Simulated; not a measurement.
**Run report: LiSi₁₆ (charge +1), molecular dynamics (part 1 of 2)**

The run: molecular dynamics of LiSi₁₆ (defect cell, 17 atoms in the cell, total charge +1). Method and program: DFT r2SCAN, scalar-relativistic, plane waves, PAW, PAW set soft_1, no spin polarisation.

It belongs to a series of runs on one base structure; here: dynamics from the last frame of the run before.

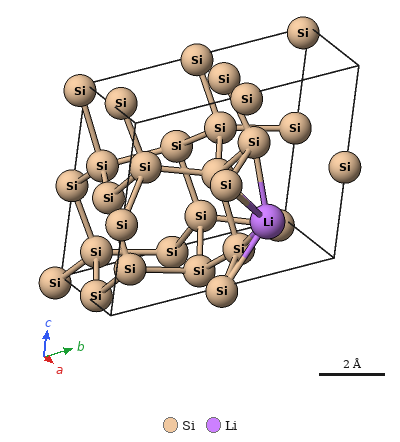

Fig. 1: The structure as given in the input (ball-and-stick view of the cell of the calculation, seen slightly off an axis). An atom can appear more than once, as a periodic image. Near neighbours in the periodic cell (some may lie outside the picture): Si has 1 Li at 2.21 to 2.91 Å and 4 Si at 2.18 to 2.55 Å; Si has 4 Si at 2.08 to 2.61 Å; Li has 9 Si at 2.21 to 2.91 Å.

The input:
```yaml
crystal:
  lattice:
    - [0.0, 5.43, 5.43]
    - [5.43, 0.0, 5.43]
    - [5.43, 5.43, 0.0]
  atoms:
    - { symbol: Si, position: [0.05273867, -0.03735286, -0.01167] }
    - { symbol: Si, position: [0.1338569, 0.11521884, 0.1202452] }
    - { symbol: Si, position: [0.03566973, -0.01297401, 0.48243325] }
    - { symbol: Si, position: [0.17007516, 0.08236482, 0.58390115] }
    - { symbol: Si, position: [0.00818283, 0.49775991, -0.02144495] }
    - { symbol: Si, position: [0.12673412, 0.5793941, 0.16580268] }
    - { symbol: Si, position: [-0.00097283, 0.45732225, 0.53928196] }
    - { symbol: Si, position: [0.16148413, 0.60860343, 0.6233673] }
    - { symbol: Si, position: [0.52004041, 0.04259322, -0.00740119] }
    - { symbol: Si, position: [0.65983203, 0.14796494, 0.12806087] }
    - { symbol: Si, position: [0.50547941, 0.04442062, 0.49793729] }
    - { symbol: Si, position: [0.62620616, 0.16652328, 0.64528421] }
    - { symbol: Si, position: [0.48672557, 0.51324561, -0.02591989] }
    - { symbol: Si, position: [0.62342499, 0.6489906, 0.07566499] }
    - { symbol: Si, position: [0.50980583, 0.53461634, 0.47493497] }
    - { symbol: Si, position: [0.61683328, 0.65755733, 0.62508068] }
    - { symbol: Li, position: [0.7796564, 0.72591613, 0.22658604] }
total_charge: 1
basis:
  ecutwfc: 500.0
kpoints:
  mp_grid: { grid: [2, 2, 2] }
hamiltonian:
  xc: r2scan
  pseudopotentials: { kind: paw, paw: { folder: soft_1 } }
scf:
  occupations: { method: fermi_dirac, width: 0.05 }
  lower_state_search: "off"
md:
  timestep: 1
  n_steps: 90
  ensemble: nvt_nose_hoover
  temperature: 2100.0
  initial_velocities: maxwell_boltzmann
  seed: 194154
  nose_hoover: { tau: 200.0, chain_length: 3 }
```

Command:
```bash
dft run input.yaml --threads 2 --pin off --max-ram 5120MiB --backend cpu --events-out ev --progress --plain --runs-dir out
```

What the program printed:
```
Warning: md: disabling space-group detection — thermal motion breaks the input geometry's symmetry, so no spatial operation reduces the k-mesh or symmetrises the density; time reversal is kept, so that k and −k are solved as one point where they differ and the mesh holds both, and exact exchange and, on two spinor components, a DFT+U term hold to it where the run has them: on two components no moment then forms, and a state that bears one, which a typed moment (crystal.atoms[].spin; refused beside efield: under a hybrid functional) reaches, can lie lower, under hf by electronvolts; crystal.symmetry.detect: false (a key that needs symmetry detection or time reversal refuses this as the deck is read) with time_reversal: false beside it drops time reversal too
Engine: dft, x86_64-unknown-linux-gnu
Pseudopotentials: kind: paw
Pseudopotential: Si, paw, valence charge 4, recommended cutoff 500 eV (meta_gga), [file]
Pseudopotential: Li, paw, valence charge 3, recommended cutoff 500 eV (meta_gga), [file]
Functional definition: r2SCAN
  parameter k0 = 0.174
  parameter k1 = 0.065
  parameter a1 = 4.9479
  exchange = r2scan_x(k0 = k0, k1 = k1, a1 = a1)
  correlation = r2scan_c
Crystal: 17 atoms, lattice volume = 320.206 Å³
Basis set: ecut = 500 eV, 8099 PW (Γ), exchange–correlation on 240×240×240 points (64 copies of the dense FFT grid, shifted against one another)
Bands: 50, of which v1, the nominal top of the filled ones, is band 33 counted from 1 (32 counted from 0)
Symmetry: 1 space group operations
k-points: 8
Non-local potential: Si, projectors of the file, l = 0: 2, l = 1: 2, l = 2: 1
Non-local potential: Li, projectors of the file, l = 0: 3, l = 1: 2, l = 2: 1
PAW form: soft (Blöchl's): semilocal exchange-correlation on the pseudo side does not see the compensation charge
PAW frozen core: Si, regenerated for the run's functional (the file was generated under x = pbe(κ = 0.804, μ = 0.2195149727645171), c = pbe(β = 0.06672455060314922))
PAW one-centre angular grid: Si, 302 points (default); XC on 160 Gauss nodes
PAW one-centre angular grid: Li, 302 points (default); XC on 295 of its mesh's 2161 points in the sphere
Initial density: superposition of atomic densities (chi_scale 0.1, normalization cell, long waves kept (reshape's long-wave potential 0.03 eV rms))
Initial wavefunctions: pseudopotential atomic-orbital guess
Functional: x = r2scan, c = r2scan; τ floored in thin density (d = 2e-4 eV/Å³)
SCF iter   1: F=-10430.560396 eV  HF=-10433.189394 eV  |F-HF|=2.63e0  |Δ(HF+E_count)|=         —  Δρ=4.86e-2  dr2=9.10e0  dr2_τ=1.17e-1  ethr=3.10e-3  ⟨swp⟩=9.9  Hψ=2496  notcnv=0  defer=13
preconditioner: auto → Resta (q_TF=auto, 2.097 Å⁻¹)  ε∞=4.9  [insulator: Δε(μ)=0.196 eV  Ē_g=8.449 eV  σ=0.050 eV  W_gap=0.75  n_scr=58 (ndim 8)  ℏωp=16.6 eV  f_vac=0.000  D(μ)=1.10/eV (n_scr^D=0)  ε∞_Penn≈4.9]
SCF iter   2: F=-10432.163435 eV  HF=-10432.516708 eV  |F-HF|=3.53e-1  |Δ(HF+E_count)|=   6.73e-1  Δρ=2.88e-2  dr2=2.83e0  dr2_τ=7.42e-3  ethr=3.10e-3  ⟨swp⟩=4.0  Hψ=875  notcnv=0  defer=63
SCF iter   3: F=-10432.536261 eV  HF=-10432.528514 eV  |F-HF|=7.75e-3  |Δ(HF+E_count)|=   1.18e-2  Δρ=3.52e-3  dr2=5.45e-2  dr2_τ=7.99e-4  ethr=3.10e-3  ⟨swp⟩=4.0  Hψ=732  notcnv=0  defer=31
automatic band count: iteration 3 solves 46 bands in place of 50: the levels show a gap, and the empty bands left out lie too high to hold charge; the band table lists the bands solved (type scf.n_extra_bands for more)
SCF iter   4: F=-10432.541987 eV  HF=-10432.540843 eV  |F-HF|=1.14e-3  |Δ(HF+E_count)|=   1.23e-2  Δρ=9.67e-4  dr2=3.52e-3  dr2_τ=3.90e-5  ethr=8.26e-5  ⟨swp⟩=3.2  Hψ=696  notcnv=0  defer=31
SCF iter   5: F=-10432.542367 eV  HF=-10432.542368 eV  |F-HF|=1.59e-6  |Δ(HF+E_count)|=   1.53e-3  Δρ=1.80e-4  dr2=1.38e-4  dr2_τ=2.26e-6  ethr=5.33e-6  ⟨swp⟩=3.0  Hψ=669  notcnv=0  defer=31
SCF iter   6: F=-10432.542403 eV  HF=-10432.542407 eV  |F-HF|=3.86e-6  |Δ(HF+E_count)|=   3.89e-5  Δρ=3.83e-5  dr2=9.27e-6  dr2_τ=1.74e-7  ethr=2.08e-7  ⟨swp⟩=2.1  Hψ=560  notcnv=0  defer=31
SCF iter   7: F=-10432.542512 eV  HF=-10432.542512 eV  |F-HF|=2.02e-8  |Δ(HF+E_count)|=   1.05e-4  Δρ=7.59e-6  dr2=2.80e-7  dr2_τ=3.68e-9  ethr=1.41e-8  ⟨swp⟩=2.0  Hψ=545  notcnv=0  defer=31
SCF iter   8: F=-10432.542512 eV  HF=-10432.542512 eV  |F-HF|=1.27e-11  |Δ(HF+E_count)|=   6.92e-8  Δρ=1.89e-6  dr2=1.90e-8  dr2_τ=2.55e-10  ethr=2.58e-11  ⟨swp⟩=5.6  Hψ=1439  notcnv=0
SCF iter   9: F=-10432.542512 eV  HF=-10432.542512 eV  |F-HF|=1.82e-12  |Δ(HF+E_count)|=   5.17e-9  Δρ=4.25e-7  dr2=9.52e-10  dr2_τ=1.38e-11  ethr=2.58e-11  ⟨swp⟩=4.4  Hψ=1172  notcnv=0
SCF 1 converged in 9 iterations: F = -10432.542512 eV  dr2 = 9.52e-10
  greatest PAW one-centre occupation: 0.999 electrons in one spin orbital (limit 2), on the Li atom at site 16 (counted from 0), in its partial waves of l = 0
md step     0: t =     0.00 fs  T =  2100.0 K  F+E_penalty+E_count = -10432.54251236 eV  E_kin = 4.343136 eV  conserved = -10428.19937640 eV  (9 SCF iters)
Initial density: handed on by an earlier stage of this run
Initial wavefunctions: those handed on with the density
iter 1 solved again at ethr=1.21e-5 eV; its pass at ethr=3.10e-3 eV (dr2=8.00e-3 eV) is discarded
SCF iter   1: F=-10432.573750 eV  HF=-10432.575587 eV  |F-HF|=1.84e-3  |Δ(HF+E_count)|=         —  Δρ=1.45e-3  dr2=8.98e-3  dr2_τ=7.76e-4  ethr=1.21e-5  ⟨swp⟩=2.9  Hψ=2163  notcnv=0
automatic band count: iteration 1 solves 44 bands in place of 50: the levels show a gap, and the empty bands left out lie too high to hold charge; the band table lists the bands solved (type scf.n_extra_bands for more)
preconditioner: auto → Resta (q_TF=auto, 2.097 Å⁻¹)  ε∞=5.8  [insulator: Δε(μ)=0.163 eV  Ē_g=7.585 eV  σ=0.050 eV  W_gap=0.67  n_scr=58 (ndim 8)  ℏωp=16.6 eV  f_vac=0.000  D(μ)=1.38/eV (n_scr^D=0)  ε∞_Penn≈5.8]
SCF iter   2: F=-10432.576324 eV  HF=-10432.576859 eV  |F-HF|=5.34e-4  |Δ(HF+E_count)|=   1.27e-3  Δρ=8.05e-4  dr2=2.40e-3  dr2_τ=1.93e-5  ethr=1.21e-5  ⟨swp⟩=2.6  Hψ=659  notcnv=0
SCF iter   3: F=-10432.577000 eV  HF=-10432.576998 eV  |F-HF|=1.70e-6  |Δ(HF+E_count)|=   1.39e-4  Δρ=1.07e-4  dr2=4.26e-5  dr2_τ=4.72e-7  ethr=3.63e-6  ⟨swp⟩=2.8  Hψ=712  notcnv=0
SCF iter   4: F=-10432.577011 eV  HF=-10432.577010 eV  |F-HF|=6.47e-7  |Δ(HF+E_count)|=   1.22e-5  Δρ=2.26e-5  dr2=2.23e-6  dr2_τ=3.26e-8  ethr=6.46e-8  ⟨swp⟩=2.6  Hψ=621  notcnv=0
SCF iter   5: F=-10432.577111 eV  HF=-10432.577111 eV  |F-HF|=5.58e-8  |Δ(HF+E_count)|=   1.00e-4  Δρ=5.38e-6  dr2=1.07e-7  dr2_τ=1.47e-9  ethr=3.38e-9  ⟨swp⟩=2.5  Hψ=612  notcnv=0
SCF iter   6: F=-10432.577111 eV  HF=-10432.577111 eV  |F-HF|=2.55e-10  |Δ(HF+E_count)|=   7.23e-8  Δρ=9.77e-7  dr2=5.69e-9  dr2_τ=9.03e-11  ethr=2.58e-11  ⟨swp⟩=5.1  Hψ=1317  notcnv=0
SCF 2 converged in 6 iterations: F = -10432.577111 eV  dr2 = 5.69e-9
md step     1: t =     1.00 fs  T =  2116.6 K  F+E_penalty+E_count = -10432.57711066 eV  E_kin = 4.377371 eV  conserved = -10428.19973919 eV  (6 SCF iters)
[... from here on the SCF iterations and repeated set-up lines of each step are left out, up to the last step ...]
md step     2: t =     2.00 fs  T =  2126.8 K  F+E_penalty+E_count = -10432.59868966 eV  E_kin = 4.398664 eV  conserved = -10428.20002384 eV  (6 SCF iters)
md step     3: t =     3.00 fs  T =  2129.0 K  F+E_penalty+E_count = -10432.60324659 eV  E_kin = 4.403039 eV  conserved = -10428.20020059 eV  (6 SCF iters)
md step     4: t =     4.00 fs  T =  2121.7 K  F+E_penalty+E_count = -10432.58838666 eV  E_kin = 4.388118 eV  conserved = -10428.20025462 eV  (6 SCF iters)
md step     5: t =     5.00 fs  T =  2104.9 K  F+E_penalty+E_count = -10432.55354069 eV  E_kin = 4.353328 eV  conserved = -10428.20018869 eV  (3 SCF iters)
md step     6: t =     6.00 fs  T =  2079.1 K  F+E_penalty+E_count = -10432.49993046 eV  E_kin = 4.299876 eV  conserved = -10428.20002107 eV  (3 SCF iters)
md step     7: t =     7.00 fs  T =  2045.5 K  F+E_penalty+E_count = -10432.43027775 eV  E_kin = 4.230454 eV  conserved = -10428.19978252 eV  (3 SCF iters)
md step     8: t =     8.00 fs  T =  2006.0 K  F+E_penalty+E_count = -10432.34829845 eV  E_kin = 4.148740 eV  conserved = -10428.19951568 eV  (3 SCF iters)
md step     9: t =     9.00 fs  T =  1962.5 K  F+E_penalty+E_count = -10432.25807130 eV  E_kin = 4.058771 eV  conserved = -10428.19926492 eV  (3 SCF iters)
md step    10: t =    10.00 fs  T =  1916.8 K  F+E_penalty+E_count = -10432.16339915 eV  E_kin = 3.964319 eV  conserved = -10428.19906459 eV  (6 SCF iters)
md step    11: t =    11.00 fs  T =  1870.4 K  F+E_penalty+E_count = -10432.06729771 eV  E_kin = 3.868387 eV  conserved = -10428.19893238 eV  (3 SCF iters)
md step    12: t =    12.00 fs  T =  1824.3 K  F+E_penalty+E_count = -10431.97173266 eV  E_kin = 3.772944 eV  conserved = -10428.19886697 eV  (3 SCF iters)
md step    13: t =    13.00 fs  T =  1778.8 K  F+E_penalty+E_count = -10431.87762827 eV  E_kin = 3.678934 eV  conserved = -10428.19885327 eV  (3 SCF iters)
md step    14: t =    14.00 fs  T =  1734.1 K  F+E_penalty+E_count = -10431.78509110 eV  E_kin = 3.586487 eV  conserved = -10428.19886796 eV  (3 SCF iters)
md step    15: t =    15.00 fs  T =  1690.0 K  F+E_penalty+E_count = -10431.69376510 eV  E_kin = 3.495278 eV  conserved = -10428.19888531 eV  (3 SCF iters)
md step    16: t =    16.00 fs  T =  1646.3 K  F+E_penalty+E_count = -10431.60322591 eV  E_kin = 3.404905 eV  conserved = -10428.19888332 eV  (3 SCF iters)
md step    17: t =    17.00 fs  T =  1603.0 K  F+E_penalty+E_count = -10431.51331936 eV  E_kin = 3.315230 eV  conserved = -10428.19884809 eV  (3 SCF iters)
md step    18: t =    18.00 fs  T =  1560.1 K  F+E_penalty+E_count = -10431.42438092 eV  E_kin = 3.226594 eV  conserved = -10428.19877532 eV  (3 SCF iters)
md step    19: t =    19.00 fs  T =  1518.2 K  F+E_penalty+E_count = -10431.33731206 eV  E_kin = 3.139896 eV  conserved = -10428.19866955 eV  (3 SCF iters)
md step    20: t =    20.00 fs  T =  1477.9 K  F+E_penalty+E_count = -10431.25352996 eV  E_kin = 3.056543 eV  conserved = -10428.19854128 eV  (6 SCF iters)
md step    21: t =    21.00 fs  T =  1440.1 K  F+E_penalty+E_count = -10431.17482958 eV  E_kin = 2.978319 eV  conserved = -10428.19840198 eV  (3 SCF iters)
md step    22: t =    22.00 fs  T =  1405.7 K  F+E_penalty+E_count = -10431.10320432 eV  E_kin = 2.907209 eV  conserved = -10428.19826260 eV  (3 SCF iters)
md step    23: t =    23.00 fs  T =  1375.7 K  F+E_penalty+E_count = -10431.04067344 eV  E_kin = 2.845223 eV  conserved = -10428.19813248 eV  (3 SCF iters)
md step    24: t =    24.00 fs  T =  1351.1 K  F+E_penalty+E_count = -10430.98915392 eV  E_kin = 2.794276 eV  conserved = -10428.19801539 eV  (3 SCF iters)
md step    25: t =    25.00 fs  T =  1332.6 K  F+E_penalty+E_count = -10430.95038997 eV  E_kin = 2.756114 eV  conserved = -10428.19791220 eV  (3 SCF iters)
md step    26: t =    26.00 fs  T =  1321.1 K  F+E_penalty+E_count = -10430.92592096 eV  E_kin = 2.732277 eV  conserved = -10428.19782324 eV  (3 SCF iters)
md step    27: t =    27.00 fs  T =  1317.1 K  F+E_penalty+E_count = -10430.91705401 eV  E_kin = 2.724074 eV  conserved = -10428.19775016 eV  (3 SCF iters)
md step    28: t =    28.00 fs  T =  1321.2 K  F+E_penalty+E_count = -10430.92481378 eV  E_kin = 2.732527 eV  conserved = -10428.19769853 eV  (3 SCF iters)
md step    29: t =    29.00 fs  T =  1333.7 K  F+E_penalty+E_count = -10430.94985360 eV  E_kin = 2.758286 eV  conserved = -10428.19767720 eV  (3 SCF iters)
md step    30: t =    30.00 fs  T =  1354.6 K  F+E_penalty+E_count = -10430.99232427 eV  E_kin = 2.801494 eV  conserved = -10428.19769673 eV  (7 SCF iters)
md step    31: t =    31.00 fs  T =  1383.7 K  F+E_penalty+E_count = -10431.05171675 eV  E_kin = 2.861638 eV  conserved = -10428.19776807 eV  (3 SCF iters)
md step    32: t =    32.00 fs  T =  1420.3 K  F+E_penalty+E_count = -10431.12670814 eV  E_kin = 2.937390 eV  conserved = -10428.19789901 eV  (3 SCF iters)
md step    33: t =    33.00 fs  T =  1463.4 K  F+E_penalty+E_count = -10431.21505375 eV  E_kin = 3.026510 eV  conserved = -10428.19809135 eV  (3 SCF iters)
md step    34: t =    34.00 fs  T =  1511.4 K  F+E_penalty+E_count = -10431.31356242 eV  E_kin = 3.125813 eV  conserved = -10428.19834167 eV  (3 SCF iters)
md step    35: t =    35.00 fs  T =  1562.4 K  F+E_penalty+E_count = -10431.41818855 eV  E_kin = 3.231269 eV  conserved = -10428.19863621 eV  (3 SCF iters)
md step    36: t =    36.00 fs  T =  1614.1 K  F+E_penalty+E_count = -10431.52424661 eV  E_kin = 3.338216 eV  conserved = -10428.19895262 eV  (3 SCF iters)
md step    37: t =    37.00 fs  T =  1664.1 K  F+E_penalty+E_count = -10431.62672682 eV  E_kin = 3.441665 eV  conserved = -10428.19926808 eV  (3 SCF iters)
md step    38: t =    38.00 fs  T =  1710.1 K  F+E_penalty+E_count = -10431.72067042 eV  E_kin = 3.536678 eV  conserved = -10428.19955823 eV  (3 SCF iters)
md step    39: t =    39.00 fs  T =  1749.7 K  F+E_penalty+E_count = -10431.80155380 eV  E_kin = 3.618749 eV  conserved = -10428.19979919 eV  (3 SCF iters)
md step    40: t =    40.00 fs  T =  1781.4 K  F+E_penalty+E_count = -10431.86564010 eV  E_kin = 3.684151 eV  conserved = -10428.19997244 eV  (6 SCF iters)
md step    41: t =    41.00 fs  T =  1803.6 K  F+E_penalty+E_count = -10431.91026744 eV  E_kin = 3.730229 eV  conserved = -10428.20006433 eV  (3 SCF iters)
md step    42: t =    42.00 fs  T =  1815.9 K  F+E_penalty+E_count = -10431.93405158 eV  E_kin = 3.755594 eV  conserved = -10428.20006821 eV  (3 SCF iters)
md step    43: t =    43.00 fs  T =  1818.2 K  F+E_penalty+E_count = -10431.93699092 eV  E_kin = 3.760236 eV  conserved = -10428.19998439 eV  (3 SCF iters)
md step    44: t =    44.00 fs  T =  1811.0 K  F+E_penalty+E_count = -10431.92046456 eV  E_kin = 3.745519 eV  conserved = -10428.19981883 eV  (3 SCF iters)
md step    45: t =    45.00 fs  T =  1795.8 K  F+E_penalty+E_count = -10431.88712201 eV  E_kin = 3.714071 eV  conserved = -10428.19958544 eV  (3 SCF iters)
md step    46: t =    46.00 fs  T =  1774.3 K  F+E_penalty+E_count = -10431.84066676 eV  E_kin = 3.669569 eV  conserved = -10428.19930469 eV  (2 SCF iters)
md step    47: t =    47.00 fs  T =  1748.6 K  F+E_penalty+E_count = -10431.78554691 eV  E_kin = 3.616434 eV  conserved = -10428.19900044 eV  (3 SCF iters)
md step    48: t =    48.00 fs  T =  1721.1 K  F+E_penalty+E_count = -10431.72657548 eV  E_kin = 3.559450 eV  conserved = -10428.19870038 eV  (2 SCF iters)
md step    49: t =    49.00 fs  T =  1693.9 K  F+E_penalty+E_count = -10431.66851455 eV  E_kin = 3.503354 eV  conserved = -10428.19842997 eV  (3 SCF iters)
md step    50: t =    50.00 fs  T =  1669.3 K  F+E_penalty+E_count = -10431.61566255 eV  E_kin = 3.452425 eV  conserved = -10428.19821144 eV  (6 SCF iters)
md step    51: t =    51.00 fs  T =  1648.9 K  F+E_penalty+E_count = -10431.57149360 eV  E_kin = 3.410122 eV  conserved = -10428.19806380 eV  (3 SCF iters)
md step    52: t =    52.00 fs  T =  1633.7 K  F+E_penalty+E_count = -10431.53838595 eV  E_kin = 3.378821 eV  conserved = -10428.19799714 eV  (3 SCF iters)
md step    53: t =    53.00 fs  T =  1624.5 K  F+E_penalty+E_count = -10431.51747014 eV  E_kin = 3.359655 eV  conserved = -10428.19801294 eV  (3 SCF iters)
md step    54: t =    54.00 fs  T =  1621.0 K  F+E_penalty+E_count = -10431.50860895 eV  E_kin = 3.352501 eV  conserved = -10428.19810395 eV  (2 SCF iters)
md step    55: t =    55.00 fs  T =  1622.7 K  F+E_penalty+E_count = -10431.51050592 eV  E_kin = 3.356085 eV  conserved = -10428.19825601 eV  (3 SCF iters)
md step    56: t =    56.00 fs  T =  1628.6 K  F+E_penalty+E_count = -10431.52092017 eV  E_kin = 3.368189 eV  conserved = -10428.19845044 eV  (2 SCF iters)
md step    57: t =    57.00 fs  T =  1637.2 K  F+E_penalty+E_count = -10431.53695811 eV  E_kin = 3.385944 eV  conserved = -10428.19866610 eV  (3 SCF iters)
md step    58: t =    58.00 fs  T =  1647.0 K  F+E_penalty+E_count = -10431.55540696 eV  E_kin = 3.406161 eV  conserved = -10428.19888072 eV  (2 SCF iters)
md step    59: t =    59.00 fs  T =  1656.4 K  F+E_penalty+E_count = -10431.57307361 eV  E_kin = 3.425669 eV  conserved = -10428.19907430 eV  (3 SCF iters)
md step    60: t =    60.00 fs  T =  1664.1 K  F+E_penalty+E_count = -10431.58710031 eV  E_kin = 3.441625 eV  conserved = -10428.19923036 eV  (6 SCF iters)
md step    61: t =    61.00 fs  T =  1669.0 K  F+E_penalty+E_count = -10431.59523119 eV  E_kin = 3.451782 eV  conserved = -10428.19933579 eV  (3 SCF iters)
md step    62: t =    62.00 fs  T =  1670.4 K  F+E_penalty+E_count = -10431.59601048 eV  E_kin = 3.454687 eV  conserved = -10428.19938365 eV  (3 SCF iters)
md step    63: t =    63.00 fs  T =  1668.1 K  F+E_penalty+E_count = -10431.58889874 eV  E_kin = 3.449799 eV  conserved = -10428.19937199 eV  (3 SCF iters)
md step    64: t =    64.00 fs  T =  1662.1 K  F+E_penalty+E_count = -10431.57429782 eV  E_kin = 3.437512 eV  conserved = -10428.19930434 eV  (3 SCF iters)
md step    65: t =    65.00 fs  T =  1653.2 K  F+E_penalty+E_count = -10431.55348158 eV  E_kin = 3.419083 eV  conserved = -10428.19919198 eV  (3 SCF iters)
md step    66: t =    66.00 fs  T =  1642.3 K  F+E_penalty+E_count = -10431.52843577 eV  E_kin = 3.396481 eV  conserved = -10428.19904941 eV  (2 SCF iters)
md step    67: t =    67.00 fs  T =  1630.5 K  F+E_penalty+E_count = -10431.50162114 eV  E_kin = 3.372146 eV  conserved = -10428.19889535 eV  (3 SCF iters)
md step    68: t =    68.00 fs  T =  1619.2 K  F+E_penalty+E_count = -10431.47568536 eV  E_kin = 3.348706 eV  conserved = -10428.19874995 eV  (3 SCF iters)
md step    69: t =    69.00 fs  T =  1609.5 K  F+E_penalty+E_count = -10431.45316139 eV  E_kin = 3.328680 eV  conserved = -10428.19863023 eV  (3 SCF iters)
```

The r2SCAN dynamics run behind this (17 atoms in its input) needed 32 min (wall time) on 2 threads of Intel Xeon at 2.5 GHz (Skylake/Cascade Lake), with a peak memory of 1.6 GiB. The host was shared, so the time is rough. The program was a development build.
